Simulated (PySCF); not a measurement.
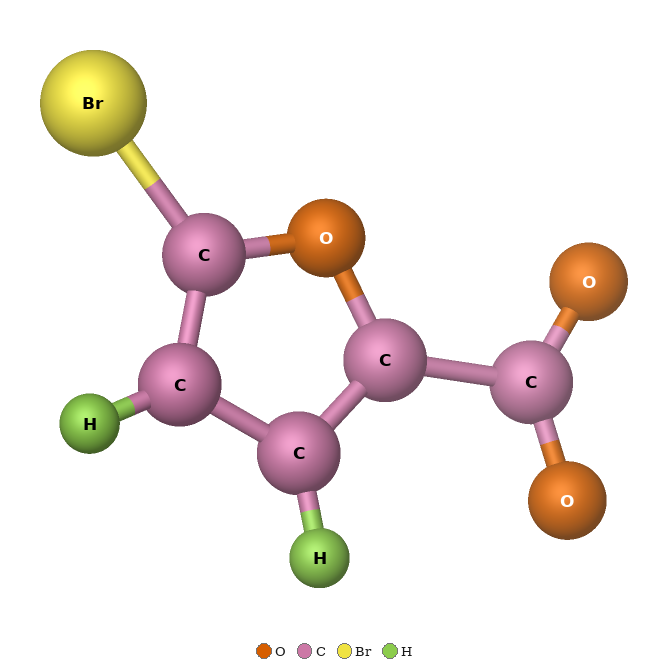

Charge −1, singlet. Computed geometry: GFN2-xTB optimisation. No frequency run is at hand to confirm it as a minimum. Method: PBE0/pcSseg-1, gas phase (PySCF 2.14.0).

**What is the HOMO energy (Kohn–Sham orbital)?**

−1.85 eV.

The geometry is semi-empirical. Around Br such bond lengths and angles can be off by a tenth of an ångström or more and by several degrees, and values that hang on the shape move with them.

Run time: the PBE0/pcSseg-1 NMR shielding run behind this (11 atoms in its input) took 82 s of wall time on one thread (processor not recorded).
